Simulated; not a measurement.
**Run report: GeH₂Cl₂, molecular dynamics (part 1 of 3)**

System: GeH₂Cl₂.
Method: RKS CAM-B3LYP-D4/def2-SVP.

It belongs to a series of runs on one base structure; here: dynamics from the last frame of an earlier run.

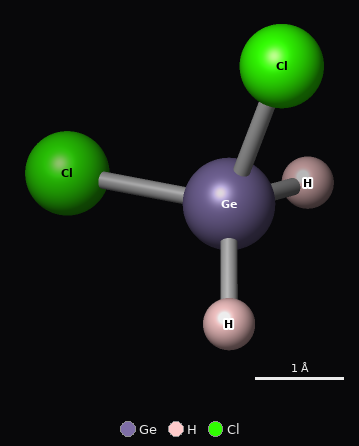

Figure 1. The starting structure (ball-and-stick view, seen at an oblique angle). Sticks mark near contacts.

The input
```yaml
crystal:
  periodic: [false, false, false]
  atoms:
    - { symbol: Ge, position_ang: [-0.025309, 0.000216, -0.004119] }
    - { symbol: H, position_ang: [0.08635, 0.093849, 1.614621] }
    - { symbol: H, position_ang: [1.200644, -0.113827, -0.945002] }
    - { symbol: Cl, position_ang: [-0.960212, 1.824128, -0.6882] }
    - { symbol: Cl, position_ang: [-0.964578, -1.824002, -0.694103] }
basis:
  gaussian: { orbitals: def2-SVP }
hamiltonian:
  xc: cam_b3lyp
  dispersion: d4
md:
  timestep: 0.5
  n_steps: 166
  ensemble: nvt_langevin
  temperature: 300.0
  initial_velocities: maxwell_boltzmann
  seed: 709787
  friction: 0.001
  temperature_schedule:
    - { n_steps: 41, end_temperature: 300.0 }
    - { n_steps: 125, end_temperature: 600.0 }
```

Run on 2 threads of Arm Neoverse V1, 24 GiB of memory available, shared host.

Command:
```bash
dft run input.yaml --threads 2 --pin off --max-ram 3072MiB --backend cpu --events-out ev --progress --plain --runs-dir out
```

What the program printed
```
Engine: dft, aarch64-unknown-linux-gnu
Functional definition: CAM-B3LYP
  parameter alpha = 0.19
  parameter beta = 0.46
  parameter omega = 0.33/bohr
  parameter ac = 0.81
  exchange = (1 - alpha - beta)*b88_x + beta*b88_x_sr(omega) + alpha*exact_x + beta*exact_x_lr(omega)
  correlation = (1 - ac)*vwn5_c + ac*lyp_c
788 factors; integrals over basis functions are off by at most 2.9e-4 eV
227 factors; integrals over basis functions are off by at most 1.3e-6 eV
mean field evaluation 1: about -81585.8647 eV, gradient 2.3e1 eV
mean field evaluation 2: about -81585.8647 eV, gradient 2.5e1 eV
mean field evaluation 4: about -81586.8606 eV, gradient 4.5e-1 eV
mean field evaluation 8: about -81586.8681 eV, gradient 4.1e-3 eV
mean field -81586.86810239 eV, -2998.2621011974 hartree, gradient 4.5e-5 eV, S^2 0.000000; 0 other end points of the search recorded, 0 dependent functions left out
the calculation of the forces begins
reference -81586.86820810 eV, -2998.2621050823 hartree; 34, 34 occupied and 44, 44 virtual orbitals, 788 factors
md step     0: t =     0.00 fs  T =   240.0 K (target 300.0 K)  F+E_penalty+E_count = -81586.97301591 eV  E_kin = 0.155112 eV  (24 SCF iters)
these checks for a lower state are left out or cut short: starts, cluster_reference, orbital_swaps, neighbouring_geometries, increment
788 factors; integrals over basis functions are off by at most 3.0e-4 eV
227 factors; integrals over basis functions are off by at most 1.3e-6 eV
mean field evaluation 16: about -81586.8722 eV, gradient 4.9e-1 eV
mean field -81586.87248705 eV, -2998.2622623309 hartree, gradient 1.5e-5 eV, S^2 0.000000; 0 other end points of the search recorded, 0 dependent functions left out
the calculation of the forces begins
reference -81586.87259281 eV, -2998.2622662174 hartree; 34, 34 occupied and 44, 44 virtual orbitals, 788 factors
md step     1: t =     0.50 fs  T =   249.4 K (target 300.0 K)  F+E_penalty+E_count = -81586.97731873 eV  E_kin = 0.161155 eV  (24 SCF iters)
[... from here on the SCF iterations and repeated set-up lines of each step are left out, up to the last step ...]
md step     2: t =     1.00 fs  T =   262.7 K (target 300.0 K)  F+E_penalty+E_count = -81586.98549575 eV  E_kin = 0.169762 eV  (27 SCF iters)
md step     3: t =     1.50 fs  T =   280.9 K (target 300.0 K)  F+E_penalty+E_count = -81586.99672238 eV  E_kin = 0.181518 eV  (27 SCF iters)
md step     4: t =     2.00 fs  T =   295.5 K (target 300.0 K)  F+E_penalty+E_count = -81587.01015096 eV  E_kin = 0.190960 eV  (27 SCF iters)
md step     5: t =     2.50 fs  T =   315.9 K (target 300.0 K)  F+E_penalty+E_count = -81587.02419615 eV  E_kin = 0.204155 eV  (27 SCF iters)
md step     6: t =     3.00 fs  T =   342.5 K (target 300.0 K)  F+E_penalty+E_count = -81587.03633640 eV  E_kin = 0.221386 eV  (27 SCF iters)
md step     7: t =     3.50 fs  T =   349.3 K (target 300.0 K)  F+E_penalty+E_count = -81587.04364593 eV  E_kin = 0.225752 eV  (27 SCF iters)
md step     8: t =     4.00 fs  T =   347.4 K (target 300.0 K)  F+E_penalty+E_count = -81587.04471382 eV  E_kin = 0.224534 eV  (27 SCF iters)
md step     9: t =     4.50 fs  T =   337.5 K (target 300.0 K)  F+E_penalty+E_count = -81587.03914070 eV  E_kin = 0.218149 eV  (27 SCF iters)
md step    10: t =     5.00 fs  T =   330.0 K (target 300.0 K)  F+E_penalty+E_count = -81587.02751537 eV  E_kin = 0.213273 eV  (27 SCF iters)
md step    11: t =     5.50 fs  T =   301.9 K (target 300.0 K)  F+E_penalty+E_count = -81587.01242594 eV  E_kin = 0.195147 eV  (27 SCF iters)
md step    12: t =     6.00 fs  T =   268.8 K (target 300.0 K)  F+E_penalty+E_count = -81586.99781788 eV  E_kin = 0.173745 eV  (28 SCF iters)
md step    13: t =     6.50 fs  T =   260.2 K (target 300.0 K)  F+E_penalty+E_count = -81586.98782600 eV  E_kin = 0.168160 eV  (28 SCF iters)
md step    14: t =     7.00 fs  T =   252.9 K (target 300.0 K)  F+E_penalty+E_count = -81586.98550072 eV  E_kin = 0.163476 eV  (25 SCF iters)
md step    15: t =     7.50 fs  T =   264.9 K (target 300.0 K)  F+E_penalty+E_count = -81586.99210222 eV  E_kin = 0.171228 eV  (24 SCF iters)
md step    16: t =     8.00 fs  T =   287.8 K (target 300.0 K)  F+E_penalty+E_count = -81587.00698592 eV  E_kin = 0.186027 eV  (27 SCF iters)
md step    17: t =     8.50 fs  T =   326.0 K (target 300.0 K)  F+E_penalty+E_count = -81587.02677323 eV  E_kin = 0.210686 eV  (27 SCF iters)
md step    18: t =     9.00 fs  T =   362.4 K (target 300.0 K)  F+E_penalty+E_count = -81587.04723865 eV  E_kin = 0.234238 eV  (25 SCF iters)
md step    19: t =     9.50 fs  T =   387.0 K (target 300.0 K)  F+E_penalty+E_count = -81587.06450758 eV  E_kin = 0.250149 eV  (27 SCF iters)
md step    20: t =    10.00 fs  T =   409.2 K (target 300.0 K)  F+E_penalty+E_count = -81587.07571969 eV  E_kin = 0.264477 eV  (27 SCF iters)
md step    21: t =    10.50 fs  T =   416.1 K (target 300.0 K)  F+E_penalty+E_count = -81587.07957386 eV  E_kin = 0.268936 eV  (27 SCF iters)
md step    22: t =    11.00 fs  T =   410.3 K (target 300.0 K)  F+E_penalty+E_count = -81587.07617715 eV  E_kin = 0.265167 eV  (27 SCF iters)
md step    23: t =    11.50 fs  T =   393.6 K (target 300.0 K)  F+E_penalty+E_count = -81587.06675748 eV  E_kin = 0.254412 eV  (27 SCF iters)
md step    24: t =    12.00 fs  T =   372.6 K (target 300.0 K)  F+E_penalty+E_count = -81587.05306487 eV  E_kin = 0.240793 eV  (27 SCF iters)
md step    25: t =    12.50 fs  T =   350.9 K (target 300.0 K)  F+E_penalty+E_count = -81587.03686689 eV  E_kin = 0.226809 eV  (27 SCF iters)
md step    26: t =    13.00 fs  T =   324.5 K (target 300.0 K)  F+E_penalty+E_count = -81587.02037811 eV  E_kin = 0.209692 eV  (27 SCF iters)
md step    27: t =    13.50 fs  T =   300.3 K (target 300.0 K)  F+E_penalty+E_count = -81587.00573117 eV  E_kin = 0.194115 eV  (27 SCF iters)
md step    28: t =    14.00 fs  T =   277.5 K (target 300.0 K)  F+E_penalty+E_count = -81586.99408697 eV  E_kin = 0.179340 eV  (27 SCF iters)
md step    29: t =    14.50 fs  T =   263.0 K (target 300.0 K)  F+E_penalty+E_count = -81586.98634295 eV  E_kin = 0.170008 eV  (27 SCF iters)
md step    30: t =    15.00 fs  T =   259.1 K (target 300.0 K)  F+E_penalty+E_count = -81586.98346871 eV  E_kin = 0.167468 eV  (25 SCF iters)
md step    31: t =    15.50 fs  T =   262.8 K (target 300.0 K)  F+E_penalty+E_count = -81586.98566603 eV  E_kin = 0.169852 eV  (25 SCF iters)
md step    32: t =    16.00 fs  T =   267.8 K (target 300.0 K)  F+E_penalty+E_count = -81586.99250466 eV  E_kin = 0.173087 eV  (27 SCF iters)
md step    33: t =    16.50 fs  T =   290.4 K (target 300.0 K)  F+E_penalty+E_count = -81587.00374298 eV  E_kin = 0.187698 eV  (27 SCF iters)
md step    34: t =    17.00 fs  T =   318.3 K (target 300.0 K)  F+E_penalty+E_count = -81587.01780157 eV  E_kin = 0.205729 eV  (27 SCF iters)
md step    35: t =    17.50 fs  T =   342.1 K (target 300.0 K)  F+E_penalty+E_count = -81587.03216223 eV  E_kin = 0.221095 eV  (27 SCF iters)
md step    36: t =    18.00 fs  T =   360.5 K (target 300.0 K)  F+E_penalty+E_count = -81587.04443751 eV  E_kin = 0.233003 eV  (27 SCF iters)
md step    37: t =    18.50 fs  T =   374.6 K (target 300.0 K)  F+E_penalty+E_count = -81587.05222382 eV  E_kin = 0.242073 eV  (25 SCF iters)
md step    38: t =    19.00 fs  T =   377.8 K (target 300.0 K)  F+E_penalty+E_count = -81587.05388644 eV  E_kin = 0.244191 eV  (27 SCF iters)
md step    39: t =    19.50 fs  T =   375.8 K (target 300.0 K)  F+E_penalty+E_count = -81587.04862807 eV  E_kin = 0.242855 eV  (27 SCF iters)
md step    40: t =    20.00 fs  T =   348.4 K (target 300.0 K)  F+E_penalty+E_count = -81587.03659173 eV  E_kin = 0.225189 eV  (27 SCF iters)
md step    41: t =    20.50 fs  T =   321.2 K (target 300.0 K)  F+E_penalty+E_count = -81587.01965598 eV  E_kin = 0.207580 eV  (27 SCF iters)
md step    42: t =    21.00 fs  T =   288.5 K (target 301.2 K)  F+E_penalty+E_count = -81587.00084699 eV  E_kin = 0.186448 eV  (27 SCF iters)
md step    43: t =    21.50 fs  T =   262.3 K (target 303.6 K)  F+E_penalty+E_count = -81586.98382802 eV  E_kin = 0.169495 eV  (27 SCF iters)
md step    44: t =    22.00 fs  T =   242.0 K (target 306.0 K)  F+E_penalty+E_count = -81586.97194628 eV  E_kin = 0.156376 eV  (27 SCF iters)
md step    45: t =    22.50 fs  T =   229.3 K (target 308.4 K)  F+E_penalty+E_count = -81586.96731876 eV  E_kin = 0.148220 eV  (27 SCF iters)
md step    46: t =    23.00 fs  T =   233.2 K (target 310.8 K)  F+E_penalty+E_count = -81586.96943497 eV  E_kin = 0.150703 eV  (27 SCF iters)
md step    47: t =    23.50 fs  T =   251.2 K (target 313.2 K)  F+E_penalty+E_count = -81586.97686845 eV  E_kin = 0.162332 eV  (27 SCF iters)
md step    48: t =    24.00 fs  T =   262.8 K (target 315.6 K)  F+E_penalty+E_count = -81586.98666011 eV  E_kin = 0.169817 eV  (27 SCF iters)
md step    49: t =    24.50 fs  T =   274.4 K (target 318.0 K)  F+E_penalty+E_count = -81586.99464485 eV  E_kin = 0.177372 eV  (27 SCF iters)
md step    50: t =    25.00 fs  T =   286.4 K (target 320.4 K)  F+E_penalty+E_count = -81586.99853479 eV  E_kin = 0.185072 eV  (27 SCF iters)
md step    51: t =    25.50 fs  T =   294.0 K (target 322.8 K)  F+E_penalty+E_count = -81586.99721767 eV  E_kin = 0.189996 eV  (27 SCF iters)
md step    52: t =    26.00 fs  T =   283.4 K (target 325.2 K)  F+E_penalty+E_count = -81586.99020857 eV  E_kin = 0.183185 eV  (27 SCF iters)
md step    53: t =    26.50 fs  T =   267.1 K (target 327.6 K)  F+E_penalty+E_count = -81586.97847680 eV  E_kin = 0.172635 eV  (27 SCF iters)
md step    54: t =    27.00 fs  T =   243.4 K (target 330.0 K)  F+E_penalty+E_count = -81586.96320631 eV  E_kin = 0.157329 eV  (27 SCF iters)
md step    55: t =    27.50 fs  T =   210.4 K (target 332.4 K)  F+E_penalty+E_count = -81586.94597023 eV  E_kin = 0.135987 eV  (27 SCF iters)
md step    56: t =    28.00 fs  T =   183.9 K (target 334.8 K)  F+E_penalty+E_count = -81586.92820393 eV  E_kin = 0.118863 eV  (25 SCF iters)
md step    57: t =    28.50 fs  T =   157.6 K (target 337.2 K)  F+E_penalty+E_count = -81586.91132090 eV  E_kin = 0.101873 eV  (27 SCF iters)
md step    58: t =    29.00 fs  T =   138.0 K (target 339.6 K)  F+E_penalty+E_count = -81586.89725975 eV  E_kin = 0.089215 eV  (25 SCF iters)
md step    59: t =    29.50 fs  T =   120.3 K (target 342.0 K)  F+E_penalty+E_count = -81586.88761813 eV  E_kin = 0.077744 eV  (24 SCF iters)
md step    60: t =    30.00 fs  T =   114.1 K (target 344.4 K)  F+E_penalty+E_count = -81586.88400893 eV  E_kin = 0.073763 eV  (24 SCF iters)
md step    61: t =    30.50 fs  T =   122.0 K (target 346.8 K)  F+E_penalty+E_count = -81586.88678195 eV  E_kin = 0.078860 eV  (24 SCF iters)
md step    62: t =    31.00 fs  T =   135.3 K (target 349.2 K)  F+E_penalty+E_count = -81586.89515358 eV  E_kin = 0.087426 eV  (24 SCF iters)
md step    63: t =    31.50 fs  T =   157.0 K (target 351.6 K)  F+E_penalty+E_count = -81586.90861837 eV  E_kin = 0.101439 eV  (24 SCF iters)
md step    64: t =    32.00 fs  T =   180.8 K (target 354.0 K)  F+E_penalty+E_count = -81586.92604379 eV  E_kin = 0.116845 eV  (27 SCF iters)
md step    65: t =    32.50 fs  T =   202.6 K (target 356.4 K)  F+E_penalty+E_count = -81586.94530082 eV  E_kin = 0.130928 eV  (27 SCF iters)
md step    66: t =    33.00 fs  T =   225.9 K (target 358.8 K)  F+E_penalty+E_count = -81586.96447472 eV  E_kin = 0.146029 eV  (27 SCF iters)
md step    67: t =    33.50 fs  T =   249.6 K (target 361.2 K)  F+E_penalty+E_count = -81586.98161280 eV  E_kin = 0.161303 eV  (27 SCF iters)
md step    68: t =    34.00 fs  T =   274.4 K (target 363.6 K)  F+E_penalty+E_count = -81586.99479185 eV  E_kin = 0.177366 eV  (27 SCF iters)
md step    69: t =    34.50 fs  T =   286.8 K (target 366.0 K)  F+E_penalty+E_count = -81587.00263351 eV  E_kin = 0.185369 eV  (27 SCF iters)
md step    70: t =    35.00 fs  T =   291.9 K (target 368.4 K)  F+E_penalty+E_count = -81587.00471752 eV  E_kin = 0.188666 eV  (27 SCF iters)
md step    71: t =    35.50 fs  T =   286.8 K (target 370.8 K)  F+E_penalty+E_count = -81587.00169944 eV  E_kin = 0.185350 eV  (27 SCF iters)
md step    72: t =    36.00 fs  T =   274.2 K (target 373.2 K)  F+E_penalty+E_count = -81586.99586563 eV  E_kin = 0.177187 eV  (27 SCF iters)
md step    73: t =    36.50 fs  T =   267.8 K (target 375.6 K)  F+E_penalty+E_count = -81586.99073929 eV  E_kin = 0.173071 eV  (27 SCF iters)
md step    74: t =    37.00 fs  T =   260.9 K (target 378.0 K)  F+E_penalty+E_count = -81586.98932508 eV  E_kin = 0.168647 eV  (27 SCF iters)
md step    75: t =    37.50 fs  T =   267.9 K (target 380.4 K)  F+E_penalty+E_count = -81586.99419511 eV  E_kin = 0.173172 eV  (25 SCF iters)
md step    76: t =    38.00 fs  T =   284.3 K (target 382.8 K)  F+E_penalty+E_count = -81587.00638849 eV  E_kin = 0.183764 eV  (25 SCF iters)
md step    77: t =    38.50 fs  T =   319.6 K (target 385.2 K)  F+E_penalty+E_count = -81587.02533688 eV  E_kin = 0.206560 eV  (27 SCF iters)
md step    78: t =    39.00 fs  T =   350.2 K (target 387.6 K)  F+E_penalty+E_count = -81587.04865071 eV  E_kin = 0.226362 eV  (27 SCF iters)
md step    79: t =    39.50 fs  T =   382.4 K (target 390.0 K)  F+E_penalty+E_count = -81587.07281256 eV  E_kin = 0.247150 eV  (26 SCF iters)
md step    80: t =    40.00 fs  T =   421.6 K (target 392.4 K)  F+E_penalty+E_count = -81587.09455690 eV  E_kin = 0.272510 eV  (27 SCF iters)
md step    81: t =    40.50 fs  T =   450.0 K (target 394.8 K)  F+E_penalty+E_count = -81587.11120691 eV  E_kin = 0.290814 eV  (27 SCF iters)
md step    82: t =    41.00 fs  T =   484.6 K (target 397.2 K)  F+E_penalty+E_count = -81587.12128639 eV  E_kin = 0.313210 eV  (27 SCF iters)
md step    83: t =    41.50 fs  T =   488.0 K (target 399.6 K)  F+E_penalty+E_count = -81587.12407589 eV  E_kin = 0.315418 eV  (27 SCF iters, 3 dispersion substeps)
md step    84: t =    42.00 fs  T =   479.1 K (target 402.0 K)  F+E_penalty+E_count = -81587.12007798 eV  E_kin = 0.309647 eV  (27 SCF iters, 3 dispersion substeps)
md step    85: t =    42.50 fs  T =   460.7 K (target 404.4 K)  F+E_penalty+E_count = -81587.11073454 eV  E_kin = 0.297754 eV  (27 SCF iters, 3 dispersion substeps)
md step    86: t =    43.00 fs  T =   444.0 K (target 406.8 K)  F+E_penalty+E_count = -81587.09770839 eV  E_kin = 0.286967 eV  (27 SCF iters, 3 dispersion substeps)
md step    87: t =    43.50 fs  T =   427.0 K (target 409.2 K)  F+E_penalty+E_count = -81587.08265844 eV  E_kin = 0.275953 eV  (27 SCF iters, 3 dispersion substeps)
md step    88: t =    44.00 fs  T =   412.7 K (target 411.6 K)  F+E_penalty+E_count = -81587.06735714 eV  E_kin = 0.266736 eV  (27 SCF iters, 3 dispersion substeps)
md step    89: t =    44.50 fs  T =   389.4 K (target 414.0 K)  F+E_penalty+E_count = -81587.05337253 eV  E_kin = 0.251665 eV  (27 SCF iters, 3 dispersion substeps)
md step    90: t =    45.00 fs  T =   391.9 K (target 416.4 K)  F+E_penalty+E_count = -81587.04200214 eV  E_kin = 0.253270 eV  (27 SCF iters, 3 dispersion substeps)
md step    91: t =    45.50 fs  T =   381.9 K (target 418.8 K)  F+E_penalty+E_count = -81587.03482502 eV  E_kin = 0.246791 eV  (25 SCF iters, 3 dispersion substeps)
md step    92: t =    46.00 fs  T =   379.7 K (target 421.2 K)  F+E_penalty+E_count = -81587.03261655 eV  E_kin = 0.245382 eV  (25 SCF iters, 3 dispersion substeps)
md step    93: t =    46.50 fs  T =   382.4 K (target 423.6 K)  F+E_penalty+E_count = -81587.03558978 eV  E_kin = 0.247129 eV  (25 SCF iters, 3 dispersion substeps)
md step    94: t =    47.00 fs  T =   401.5 K (target 426.0 K)  F+E_penalty+E_count = -81587.04315477 eV  E_kin = 0.259519 eV  (25 SCF iters, 3 dispersion substeps)
md step    95: t =    47.50 fs  T =   434.8 K (target 428.4 K)  F+E_penalty+E_count = -81587.05439394 eV  E_kin = 0.281032 eV  (25 SCF iters, 3 dispersion substeps)
md step    96: t =    48.00 fs  T =   449.9 K (target 430.8 K)  F+E_penalty+E_count = -81587.06768351 eV  E_kin = 0.290766 eV  (27 SCF iters, 3 dispersion substeps)
md step    97: t =    48.50 fs  T =   478.0 K (target 433.2 K)  F+E_penalty+E_count = -81587.08064668 eV  E_kin = 0.308922 eV  (27 SCF iters, 3 dispersion substeps)
md step    98: t =    49.00 fs  T =   501.4 K (target 435.6 K)  F+E_penalty+E_count = -81587.09068564 eV  E_kin = 0.324073 eV  (27 SCF iters, 3 dispersion substeps)
md step    99: t =    49.50 fs  T =   502.9 K (target 438.0 K)  F+E_penalty+E_count = -81587.09493124 eV  E_kin = 0.325008 eV  (27 SCF iters, 3 dispersion substeps)
md step   100: t =    50.00 fs  T =   497.2 K (target 440.4 K)  F+E_penalty+E_count = -81587.09176733 eV  E_kin = 0.321326 eV  (27 SCF iters, 3 dispersion substeps)
md step   101: t =    50.50 fs  T =   469.7 K (target 442.8 K)  F+E_penalty+E_count = -81587.08072307 eV  E_kin = 0.303587 eV  (27 SCF iters, 3 dispersion substeps)
```

The CAM-B3LYP-D4/def2-SVP dynamics run behind this (5 atoms in its input) took 4.7 min on 2 threads of Arm Neoverse V1. The machine was shared with other jobs. The program was a development build.
